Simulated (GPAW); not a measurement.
Run report: CH6BN, property calculation

- system: CH6BN, SMILES CBN
- method: vdW-DF2/dzp, RKS, scalar-relativistic datasets (GPAW 26.7.0)

The geometry comes from this level: PBE0-D4/def2-TZVP.

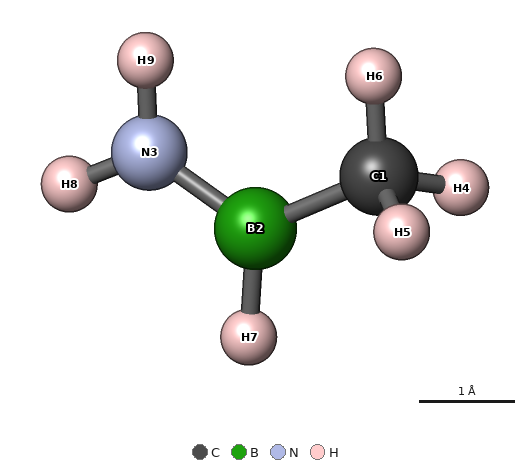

The structure as given in the input (ball-and-stick view, seen at a tilt; atoms are numbered from 1 in the order of the input). Bond lengths as drawn: B–C 1.57 Å, B–H 1.20 Å, B–N 1.39 Å, C–H 1.09 to 1.10 Å and H–N 1.01 Å.

## Summary

```tsv
quantity	value
outcome	converged
energy relative to the program's reference atoms	−73.8198 eV
basis functions	69
largest force	0.924 eV/Å
HOMO	−7.11 eV
LUMO	−0.26 eV
dipole moment	1.76 D
hardware	1 thread of AMD EPYC (Zen 3), 189 GiB of memory available, shared host
wall time	45 s
peak memory	0.6 GiB
```

## Input file (run.py)
```python
import numpy as np
from ase.io import read
from ase.units import Debye
from gpaw import GPAW

# Structure
atoms = read('run.sdf')
atoms.center(vacuum=3.0)

# Ground state
dft = GPAW(mode='lcao',
           xc={'name': 'vdW-DF2', 'backend': 'libvdwxc'},
           basis='dzp',
           occupations={'name': 'fermi-dirac', 'width': 0.05},
           h=0.2,
           maxiter=100,
           txt='-')
atoms.calc = dft

energy = atoms.get_potential_energy()
print(f'Energy: {energy:.5f} eV')
forces = atoms.get_forces()
print('Forces (eV/Ang)')
for symbol, f in zip(atoms.symbols, forces):
    print(f'{symbol:2} {f[0]:9.4f} {f[1]:9.4f} {f[2]:9.4f}')
dipole = atoms.get_dipole_moment() / Debye
print(f'Dipole = {np.linalg.norm(dipole):.3f} D')
homo, lumo = dft.get_homo_lumo()
print(f'HOMO: {homo:.3f} eV')
print(f'LUMO: {lumo:.3f} eV')
print(f'Gap: {lumo - homo:.3f} eV')
```

## File run.sdf
```

     RDKit          3D

  9  8  0  0  0  0  0  0  0  0999 V2000
   -0.6653    0.7577   -0.5903 C   0  0  0  0  0  0  0  0  0  0  0  0
    0.4594   -0.2829   -0.2562 B   0  0  0  0  0  0  0  0  0  0  0  0
    0.5928   -0.8428    1.0107 N   0  0  0  0  0  0  0  0  0  0  0  0
   -1.2919    0.3908   -1.4106 H   0  0  0  0  0  0  0  0  0  0  0  0
   -0.2246    1.6922   -0.9543 H   0  0  0  0  0  0  0  0  0  0  0  0
   -1.3199    0.9989    0.2523 H   0  0  0  0  0  0  0  0  0  0  0  0
    1.2488   -0.6328   -1.0928 H   0  0  0  0  0  0  0  0  0  0  0  0
    1.3062   -1.5110    1.2449 H   0  0  0  0  0  0  0  0  0  0  0  0
   -0.0168   -0.6164    1.7792 H   0  0  0  0  0  0  0  0  0  0  0  0
  2  1  1  0
  3  2  1  0
  4  1  1  0
  5  1  1  0
  6  1  1  0
  7  2  1  0
  8  3  1  0
  9  3  1  0
M  END
$$$$
```

Launch command:
```bash
python run.py
```

## What the program printed
```
__  _  _
 | _ |_)|_||  |
 |__||  | ||/\| - 26.7.0

units:  Angstrom and eV
cores:  1
OpenMP: False

Versions:
  Python: 3.12.14
  ASE:    3.29.0
  Numpy:  2.5.5
  Scipy:  1.18.1
  Libxc:  7.0.0

Input parameters:
  mode=LCAO(),
  basis={'default': 'dzp'},
  h=0.2,
  maxiter=100,
  occupations=Occupations(name='fermi-dirac', width=0.05),
  xc=XC(name='vdW-DF2', backend='libvdwxc')
       .--------------------.
      /|                    |
     / |                    |
    /  |                    |
   /   |                    |
  /    |                    |
 *     |                    |
 |     |      H             |
 |     |    H  N H          |
 |     |     C B            |
 |     |    H               |
 |     .---------H----------.
 |    /                    /
 |   /                    /
 |  /                    /
 | /                    /
 |/                    /
 *--------------------*

Atoms  # Å, Bohr magnetons
|   | symbol |        x |        y |        z |    initial magnetic moments |
|---|--------|----------|----------|----------|-----------------------------|
| 0 |      C | 3.654600 | 5.268700 | 3.820300 | ( 0.0000,  0.0000,  0.0000) |
| 1 |      B | 4.779300 | 4.228100 | 4.154400 | ( 0.0000,  0.0000,  0.0000) |
| 2 |      N | 4.912700 | 3.668200 | 5.421300 | ( 0.0000,  0.0000,  0.0000) |
| 3 |      H | 3.028000 | 4.901800 | 3.000000 | ( 0.0000,  0.0000,  0.0000) |
| 4 |      H | 4.095300 | 6.203200 | 3.456300 | ( 0.0000,  0.0000,  0.0000) |
| 5 |      H | 3.000000 | 5.509900 | 4.662900 | ( 0.0000,  0.0000,  0.0000) |
| 6 |      H | 5.568700 | 3.878200 | 3.317800 | ( 0.0000,  0.0000,  0.0000) |
| 7 |      H | 5.626100 | 3.000000 | 5.655500 | ( 0.0000,  0.0000,  0.0000) |
| 8 |      H | 4.303100 | 3.894600 | 6.189800 | ( 0.0000,  0.0000,  0.0000) |

Unit cell  # Å
| periodic |        x |        y |        z |  lengths |    angles |
|----------|----------|----------|----------|----------|-----------|
|       no | 8.626100 | 0.000000 | 0.000000 | 8.626100 | 90.000000 |
|       no | 0.000000 | 9.203200 | 0.000000 | 9.203200 | 90.000000 |
|       no | 0.000000 | 0.000000 | 9.189800 | 9.189800 | 90.000000 |

Number of symmetries: 1
Symmetry operations  # r_c * U_cc + t_c -> r_c
|   | kind |            matrix            |
|---|------|------------------------------|
| 0 |  E   |  1, 0, 0,  0, 1, 0,  0, 0, 1 |

BZ-sampling:
  Number of BZ points: 1
  Number of IBZ points: 1

  Monkhorst-Pack size: [1, 1, 1]
  Monkhorst-Pack shift: [0, 0, 0]

K-points  # in reciprocal-cell coordinates
|   |                                coordinates |     weight |
|---|--------------------------------------------|------------|
| 0 | (  0.00000000,   0.00000000,   0.00000000) | 1.00000000 |

basis functions: 69
Spin-components: 1 (collinear spins)
Bands:           15
Projectors:      33
Spin-degeneracy: 2
Datatype:        <class 'float'>

  Storage: CPU
  Wave functions: 8_280 bytes (8_280 per core)

Parallelization:
  kpt:    1
  domain: 1
  band:   1

Density:
  Valence electrons: 18.0
  Components: 1
  Grid points: [44 48 44]
  Charge: 0.0  # |e|

Potential:
  Grid points: [44 48 44]

species:
  C:
    name:    Carbon
    Z:       6.0
    valence: 4
    core:    2
    charge:  0.0  # [|e|]
    file:    C.PBE.gz
    compensation charges:
      type: gauss
      rc: 0.20  # [Å]
      lmax: 2
    cutoffs:
      filter: 1.14  # [Å]
      core: 1.14  # [Å]
    projectors
    | kind |    occ | energy [eV] | rcut [Å] |
    |------|--------|-------------|----------|
    |   2s |  2.000 |     -13.751 |    0.635 |
    |   2p |  2.000 |      -5.284 |    0.635 |
    |    s |        |      13.461 |    0.635 |
    |    p |        |      21.927 |    0.635 |
    |    d |        |       0.000 |    0.635 |

    LCAO basis set for C:
      Name: dzp
      File: C.dzp.basis.gz
      Number of radial functions: 5
      Number of spherical harmonics: 13
        l=0, rc=5.5469 Bohr: 2s-sz confined orbital
        l=1, rc=6.6719 Bohr: 2p-sz confined orbital
        l=0, rc=3.0312 Bohr: 2s-dz split-valence wave
        l=1, rc=3.7500 Bohr: 2p-dz split-valence wave
        l=2, rc=6.6719 Bohr: d-type Gaussian polarization
      Number of RI-basis functions 0

  B:
    name:    Boron
    Z:       5.0
    valence: 3
    core:    2
    charge:  0.0  # [|e|]
    file:    B.PBE.gz
    compensation charges:
      type: gauss
      rc: 0.20  # [Å]
      lmax: 2
    cutoffs:
      filter: 1.14  # [Å]
      core: 1.38  # [Å]
    projectors
    | kind |    occ | energy [eV] | rcut [Å] |
    |------|--------|-------------|----------|
    |   2s |  2.000 |      -9.443 |    0.635 |
    |   2p |  1.000 |      -3.606 |    0.635 |
    |    s |        |      17.768 |    0.635 |
    |    p |        |      23.605 |    0.635 |
    |    d |        |       0.000 |    0.635 |

    LCAO basis set for B:
      Name: dzp
      File: B.dzp.basis.gz
      Number of radial functions: 5
      Number of spherical harmonics: 13
        l=0, rc=6.6719 Bohr: 2s-sz confined orbital
        l=1, rc=8.2188 Bohr: 2p-sz confined orbital
        l=0, rc=3.7500 Bohr: 2s-dz split-valence wave
        l=1, rc=4.6094 Bohr: 2p-dz split-valence wave
        l=2, rc=8.2188 Bohr: d-type Gaussian polarization
      Number of RI-basis functions 0

  N:
    name:    Nitrogen
    Z:       7.0
    valence: 5
    core:    2
    charge:  0.0  # [|e|]
    file:    N.PBE.gz
    compensation charges:
      type: gauss
      rc: 0.18  # [Å]
      lmax: 2
    cutoffs:
      filter: 1.11  # [Å]
      core: 0.96  # [Å]
    projectors
    | kind |    occ | energy [eV] | rcut [Å] |
    |------|--------|-------------|----------|
    |   2s |  2.000 |     -18.583 |    0.603 |
    |   2p |  3.000 |      -7.089 |    0.529 |
    |    s |        |       8.629 |    0.603 |
    |    p |        |      20.123 |    0.529 |
    |    d |        |       0.000 |    0.577 |

    LCAO basis set for N:
      Name: dzp
      File: N.dzp.basis.gz
      Number of radial functions: 5
      Number of spherical harmonics: 13
        l=0, rc=4.8594 Bohr: 2s-sz confined orbital
        l=1, rc=6.0625 Bohr: 2p-sz confined orbital
        l=0, rc=2.6094 Bohr: 2s-dz split-valence wave
        l=1, rc=3.2656 Bohr: 2p-dz split-valence wave
        l=2, rc=6.0625 Bohr: d-type Gaussian polarization
      Number of RI-basis functions 0

  H:
    name:    Hydrogen
    Z:       1.0
    valence: 1
    core:    0
    charge:  0.0  # [|e|]
    file:    H.PBE.gz
    compensation charges:
      type: gauss
      rc: 0.15  # [Å]
      lmax: 2
    cutoffs:
      filter: 0.85  # [Å]
      core: 0.53  # [Å]
    projectors
    | kind |    occ | energy [eV] | rcut [Å] |
    |------|--------|-------------|----------|
    |   1s |  1.000 |      -6.494 |    0.476 |
    |    s |        |      20.717 |    0.476 |
    |    p |        |       0.000 |    0.476 |

    LCAO basis set for H:
      Name: dzp
      File: H.dzp.basis.gz
      Number of radial functions: 3
      Number of spherical harmonics: 5
        l=0, rc=6.4219 Bohr: 1s-sz confined orbital
        l=0, rc=3.6094 Bohr: 1s-dz split-valence wave
        l=1, rc=6.4219 Bohr: p-type Gaussian polarization
      Number of RI-basis functions 0

Reference energy: -3253.780160  # eV

eigensolver:
  <gpaw.new.lcao.eigensolver.LCAOEigensolver object at 0x7f8f61671df0>
density mixing:
  MSR1-Mixer
  Pratt-step length: 0.05
  Maximum mixing coefficient: 0.75
  Old densities: 10
  SVD Regularization: 0.005
  Good broyden scale: 1.0
  Trust region scale: 1.0
  Backstep threshold: 4.0
  History deletion threshold: 6.0
  Fourier metric: weight=20.0, sigma=0.015

occupation numbers:
  Fermi-Dirac:
    width: 0.0500  # eV

FastPoissonSolver using
    Stencil: 6*3+1=19 point O(h^6) finite-difference Laplacian
    FFT axes: []
    FST axes: [np.int64(0), np.int64(2), np.int64(1)]

xc functional:
  name: vdW-DF2 with libvdwxc
  Mode: serial
  Semilocal: GGA_X_RPW86+LDA_C_PW with 2 nearest neighbor stencil
  Local blocksize: 88 x 96 x 88
  PAW datasets: PBE
interpolation: tri-quintic # 5. degree polynomial

       .--------------------.
      /|                    |
     / |                    |
    /  |                    |
   /   |                    |
  /    |                    |
 *     |                    |
 |     |      H             |
 |     |    H  N H          |
 |     |     C B            |
 |     |    H               |
 |     .---------H----------.
 |    /                    /
 |   /                    /
 |  /                    /
 | /                    /
 |/                    /
 *--------------------*

Atoms  # Å, Bohr magnetons
|   | symbol |        x |        y |        z |    initial magnetic moments |
|---|--------|----------|----------|----------|-----------------------------|
| 0 |      C | 3.654600 | 5.268700 | 3.820300 | ( 0.0000,  0.0000,  0.0000) |
| 1 |      B | 4.779300 | 4.228100 | 4.154400 | ( 0.0000,  0.0000,  0.0000) |
| 2 |      N | 4.912700 | 3.668200 | 5.421300 | ( 0.0000,  0.0000,  0.0000) |
| 3 |      H | 3.028000 | 4.901800 | 3.000000 | ( 0.0000,  0.0000,  0.0000) |
| 4 |      H | 4.095300 | 6.203200 | 3.456300 | ( 0.0000,  0.0000,  0.0000) |
| 5 |      H | 3.000000 | 5.509900 | 4.662900 | ( 0.0000,  0.0000,  0.0000) |
| 6 |      H | 5.568700 | 3.878200 | 3.317800 | ( 0.0000,  0.0000,  0.0000) |
| 7 |      H | 5.626100 | 3.000000 | 5.655500 | ( 0.0000,  0.0000,  0.0000) |
| 8 |      H | 4.303100 | 3.894600 | 6.189800 | ( 0.0000,  0.0000,  0.0000) |

Unit cell  # Å
| periodic |        x |        y |        z |  lengths |    angles |
|----------|----------|----------|----------|----------|-----------|
|       no | 8.626100 | 0.000000 | 0.000000 | 8.626100 | 90.000000 |
|       no | 0.000000 | 9.203200 | 0.000000 | 9.203200 | 90.000000 |
|       no | 0.000000 | 0.000000 | 9.189800 | 9.189800 | 90.000000 |

Number of symmetries: 1
Symmetry operations  # r_c * U_cc + t_c -> r_c
|   | kind |            matrix            |
|---|------|------------------------------|
| 0 |  E   |  1, 0, 0,  0, 1, 0,  0, 0, 1 |

BZ-sampling:
  Number of BZ points: 1
  Number of IBZ points: 1

  Monkhorst-Pack size: [1, 1, 1]
  Monkhorst-Pack shift: [0, 0, 0]

K-points  # in reciprocal-cell coordinates
|   |                                coordinates |     weight |
|---|--------------------------------------------|------------|
| 0 | (  0.00000000,   0.00000000,   0.00000000) | 1.00000000 |

basis functions: 69
Spin-components: 1 (collinear spins)
Bands:           15
Projectors:      33
Spin-degeneracy: 2
Datatype:        <class 'float'>

  Storage: CPU
  Wave functions: 8_280 bytes (8_280 per core)

Parallelization:
  kpt:    1
  domain: 1
  band:   1

Density:
  Valence electrons: 18.0
  Components: 1
  Grid points: [44 48 44]
  Charge: 0.0  # |e|

Potential:
  Grid points: [44 48 44]

species:
  C:
    name:    Carbon
    Z:       6.0
    valence: 4
    core:    2
    charge:  0.0  # [|e|]
    file:    C.PBE.gz
    compensation charges:
      type: gauss
      rc: 0.20  # [Å]
      lmax: 2
    cutoffs:
      filter: 1.14  # [Å]
      core: 1.14  # [Å]
    projectors
    | kind |    occ | energy [eV] | rcut [Å] |
    |------|--------|-------------|----------|
    |   2s |  2.000 |     -13.751 |    0.635 |
    |   2p |  2.000 |      -5.284 |    0.635 |
    |    s |        |      13.461 |    0.635 |
    |    p |        |      21.927 |    0.635 |
    |    d |        |       0.000 |    0.635 |

    LCAO basis set for C:
      Name: dzp
      File: C.dzp.basis.gz
      Number of radial functions: 5
      Number of spherical harmonics: 13
        l=0, rc=5.5469 Bohr: 2s-sz confined orbital
        l=1, rc=6.6719 Bohr: 2p-sz confined orbital
        l=0, rc=3.0312 Bohr: 2s-dz split-valence wave
        l=1, rc=3.7500 Bohr: 2p-dz split-valence wave
        l=2, rc=6.6719 Bohr: d-type Gaussian polarization
      Number of RI-basis functions 0

  B:
    name:    Boron
    Z:       5.0
    valence: 3
    core:    2
    charge:  0.0  # [|e|]
    file:    B.PBE.gz
    compensation charges:
      type: gauss
      rc: 0.20  # [Å]
      lmax: 2
    cutoffs:
      filter: 1.14  # [Å]
      core: 1.38  # [Å]
    projectors
    | kind |    occ | energy [eV] | rcut [Å] |
    |------|--------|-------------|----------|
    |   2s |  2.000 |      -9.443 |    0.635 |
    |   2p |  1.000 |      -3.606 |    0.635 |
    |    s |        |      17.768 |    0.635 |
    |    p |        |      23.605 |    0.635 |
    |    d |        |       0.000 |    0.635 |

    LCAO basis set for B:
      Name: dzp
      File: B.dzp.basis.gz
      Number of radial functions: 5
      Number of spherical harmonics: 13
        l=0, rc=6.6719 Bohr: 2s-sz confined orbital
        l=1, rc=8.2188 Bohr: 2p-sz confined orbital
        l=0, rc=3.7500 Bohr: 2s-dz split-valence wave
        l=1, rc=4.6094 Bohr: 2p-dz split-valence wave
        l=2, rc=8.2188 Bohr: d-type Gaussian polarization
      Number of RI-basis functions 0

  N:
    name:    Nitrogen
    Z:       7.0
    valence: 5
    core:    2
    charge:  0.0  # [|e|]
    file:    N.PBE.gz
    compensation charges:
      type: gauss
      rc: 0.18  # [Å]
      lmax: 2
    cutoffs:
      filter: 1.11  # [Å]
      core: 0.96  # [Å]
    projectors
    | kind |    occ | energy [eV] | rcut [Å] |
    |------|--------|-------------|----------|
    |   2s |  2.000 |     -18.583 |    0.603 |
    |   2p |  3.000 |      -7.089 |    0.529 |
    |    s |        |       8.629 |    0.603 |
    |    p |        |      20.123 |    0.529 |
    |    d |        |       0.000 |    0.577 |

    LCAO basis set for N:
      Name: dzp
      File: N.dzp.basis.gz
      Number of radial functions: 5
      Number of spherical harmonics: 13
        l=0, rc=4.8594 Bohr: 2s-sz confined orbital
        l=1, rc=6.0625 Bohr: 2p-sz confined orbital
        l=0, rc=2.6094 Bohr: 2s-dz split-valence wave
        l=1, rc=3.2656 Bohr: 2p-dz split-valence wave
        l=2, rc=6.0625 Bohr: d-type Gaussian polarization
      Number of RI-basis functions 0

  H:
    name:    Hydrogen
    Z:       1.0
    valence: 1
    core:    0
    charge:  0.0  # [|e|]
    file:    H.PBE.gz
    compensation charges:
      type: gauss
      rc: 0.15  # [Å]
      lmax: 2
    cutoffs:
      filter: 0.85  # [Å]
      core: 0.53  # [Å]
    projectors
    | kind |    occ | energy [eV] | rcut [Å] |
    |------|--------|-------------|----------|
    |   1s |  1.000 |      -6.494 |    0.476 |
    |    s |        |      20.717 |    0.476 |
    |    p |        |       0.000 |    0.476 |

    LCAO basis set for H:
      Name: dzp
      File: H.dzp.basis.gz
      Number of radial functions: 3
      Number of spherical harmonics: 5
        l=0, rc=6.4219 Bohr: 1s-sz confined orbital
        l=0, rc=3.6094 Bohr: 1s-dz split-valence wave
        l=1, rc=6.4219 Bohr: p-type Gaussian polarization
      Number of RI-basis functions 0

Reference energy: -3253.780160  # eV

eigensolver:
  <gpaw.new.lcao.eigensolver.LCAOEigensolver object at 0x7f8f5607d760>
density mixing:
  MSR1-Mixer
  Pratt-step length: 0.05
  Maximum mixing coefficient: 0.75
  Old densities: 10
  SVD Regularization: 0.005
  Good broyden scale: 1.0
  Trust region scale: 1.0
  Backstep threshold: 4.0
  History deletion threshold: 6.0
  Fourier metric: weight=20.0, sigma=0.015

occupation numbers:
  Fermi-Dirac:
    width: 0.0500  # eV

FastPoissonSolver using
    Stencil: 6*3+1=19 point O(h^6) finite-difference Laplacian
    FFT axes: []
    FST axes: [np.int64(0), np.int64(2), np.int64(1)]

xc functional:
  name: vdW-DF2 with libvdwxc
  Mode: serial
  Semilocal: GGA_X_RPW86+LDA_C_PW with 2 nearest neighbor stencil
  Local blocksize: 88 x 96 x 88
  PAW datasets: PBE
interpolation: tri-quintic # 5. degree polynomial

Initialization done in: 13.474 s

convergence criteria:
- Maximum [total energy] change in last 3 cyles: 0.0005 eV / valence electron
- Maximum integral of absolute [dens]ity change: 0.0001 electrons / valence electron
- Maximum integral of absolute [eigenst]ate change: 4e-08 eV^2 / valence electron
maximum number of iterations: 100

SCF iterations
|iter     |     time |      energy | eigst |  dens |
|---------|----------|-------------|-------|-------|
|iter:   1| 00:00:13 |  -77.721210 |      c|       |
|iter:   2| 00:00:17 |  -76.920129 |      c| -0.59 |
|iter:   3| 00:00:20 |  -73.855611 |      c| -0.63 |
|iter:   4| 00:00:24 |  -73.820046 |      c| -1.27 |
|iter:   5| 00:00:27 |  -73.819520 |      c| -1.74 |
|iter:   6| 00:00:31 |  -73.819739c|      c| -2.47 |
|iter:   7| 00:00:34 |  -73.819769c|      c| -3.06 |
|iter:   8| 00:00:38 |  -73.819768c|      c| -3.60 |
|iter:   9| 00:00:41 |  -73.819768c|      c| -4.06c|

Converged in 9 steps
SCF loop duration: 28.193 s (3.133 s/step)
Energy contributions relative to reference atoms: (reference = -3253.780160)

Energy contributions:
  Kinetic:          43.603536
  Coulomb:         -47.282019
  Zero:              0.514040
  External:          0.000000
  Xc:              -70.655325
  Entropy:          -0.000000
  Spinorbit:         0.000000
  ----------------------------
  Free energy:     -73.819768
  Extrapolated:    -73.819768

dipole moment: (-0.012154, -0.114011, 0.348627)  # |e|*Ang

Fermi level: -5.899
Eigenvalues  # (at kpt = [0.000, 0.000, 0.000])
| band index |      eig [eV] | occ [0-2] |
|------------|---------------|-----------|
|          0 |       -21.726 |     2.000 |
|          1 |       -17.126 |     2.000 |
|          2 |       -12.873 |     2.000 |
|          3 |       -12.645 |     2.000 |
|          4 |       -10.113 |     2.000 |
|          5 |        -9.729 |     2.000 |
|          6 |        -8.839 |     2.000 |
|          7 |        -7.644 |     2.000 |
|          8 |        -7.111 |     2.000 |
|          9 |        -0.259 |     0.000 |
|         10 |         1.081 |     0.000 |
|         11 |         2.127 |     0.000 |
|         12 |         2.371 |     0.000 |
|         13 |         3.467 |     0.000 |
|         14 |         3.688 |     0.000 |

Gap: 6.852 eV
Transition (v -> c):
  (s=0, k=0, n=8, [0.00, 0.00, 0.00]) -> (s=0, k=0, n=9, [0.00, 0.00, 0.00])
No difference between direct/indirect transitions
vacuum-level: 0.000  # V
Energy: -73.81977 eV

Forces  # eV/Ang
|        x |        y |        z |
|----------|----------|----------|
|  0.27024 | -0.25448 |  0.07029 |  # C    0
| -0.06677 |  0.15195 | -0.31960 |  # B    1
|  0.03653 |  0.12314 | -0.35264 |  # N    2
| -0.38676 | -0.20531 | -0.48942 |  # H    3
|  0.24402 |  0.57501 | -0.21106 |  # H    4
| -0.39405 |  0.15909 |  0.49283 |  # H    5
|  0.26953 | -0.11573 | -0.30011 |  # H    6
|  0.62858 | -0.60082 |  0.24781 |  # H    7
| -0.53857 |  0.20166 |  0.72312 |  # H    8

Force computation time: 0.914  # s
Forces (eV/Ang)
C     0.2702   -0.2545    0.0703
B    -0.0668    0.1519   -0.3196
N     0.0365    0.1231   -0.3526
H    -0.3868   -0.2053   -0.4894
H     0.2440    0.5750   -0.2111
H    -0.3940    0.1591    0.4928
H     0.2695   -0.1157   -0.3001
H     0.6286   -0.6008    0.2478
H    -0.5386    0.2017    0.7231
Dipole = 1.763 D
HOMO: -7.111 eV
LUMO: -0.259 eV
Gap: 6.852 eV
```

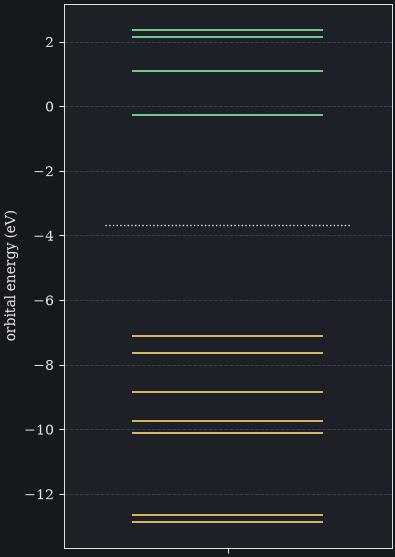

Orbital energies near the frontier; the dotted line parts filled from empty levels, and levels within 0.02 eV of each other stand side by side. Highest filled −7.11 eV, lowest empty −0.26 eV, 6.85 eV apart.
